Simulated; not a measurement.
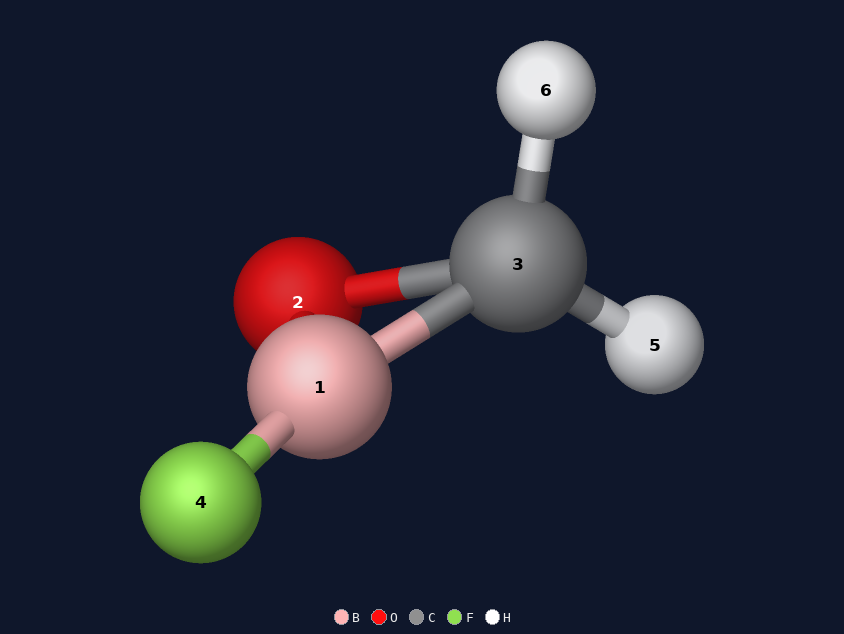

Atoms carry their numbers in the input. The geometry was computed by an optimisation with PBE0-D4/def2-TZVP.

What are the angles O2–B1–C3, O2–B1–F4, C3–B1–F4, B1–O2–C3, B1–C3–O2, B1–C3–H5, O2–C3–H5, H5–C3–H6?

```
   angle  degrees
O2–B1–C3     65.3
O2–B1–F4    137.8
C3–B1–F4    156.9
B1–O2–C3     62.9
B1–C3–O2     51.8
B1–C3–H5    122.6
O2–C3–H5    112.0
H5–C3–H6    114.4
```

The PBE0-D4/def2-TZVP relaxation behind this (6 atoms in its input) took 6 s (wall time) on 2 threads of Intel Xeon Platinum 8488C. The host was shared, and the program was a development build.
